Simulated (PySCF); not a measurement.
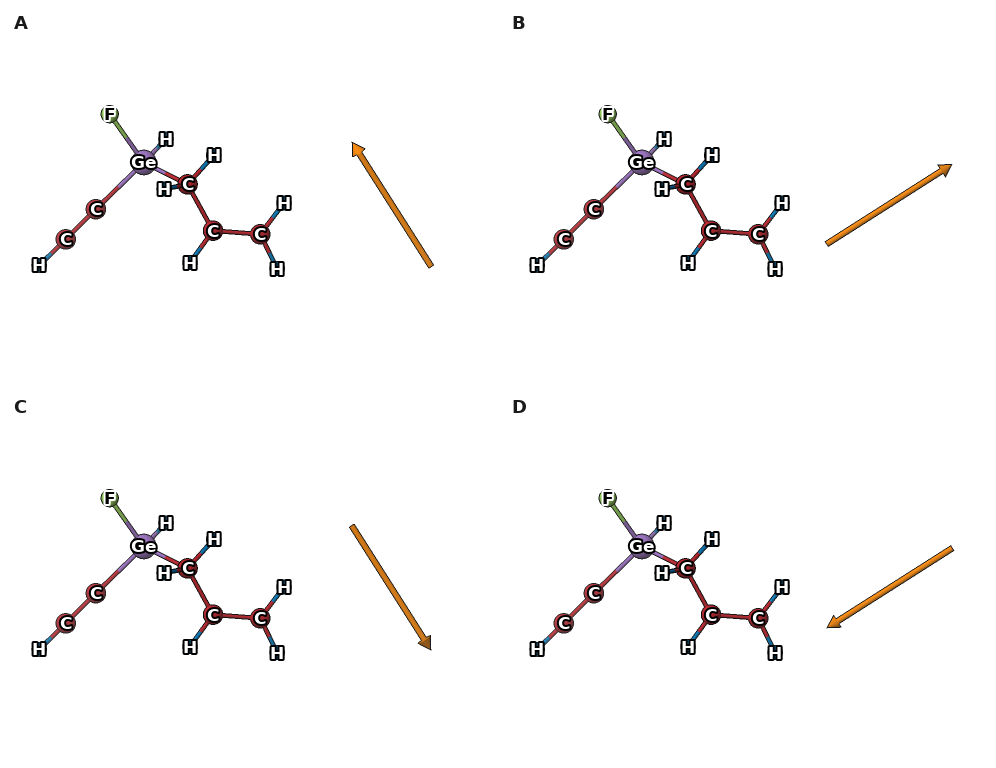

The same molecule four times, each with an arrow. The computed structure is the end point of a GFN2-xTB optimisation. No frequency run is at hand to confirm it as a minimum. Properties computed with CAM-B3LYP/def2-SVPD, gas phase (PySCF 2.14.0).

**Which arrow points along the dipole moment, from the negative to the positive end?**

C. The dipole moment is 2.68 D.

The geometry is semi-empirical. Around Ge such bond lengths and angles can be off by a tenth of an ångström or more and by several degrees, and values that hang on the shape move with them.

Cost: the TDDFT CAM-B3LYP/def2-SVPD run behind this (14 atoms in its input) took 58 s (wall time) on one thread of Arm Neoverse V1, with a peak memory of 1.1 GiB. The host was shared with other jobs.
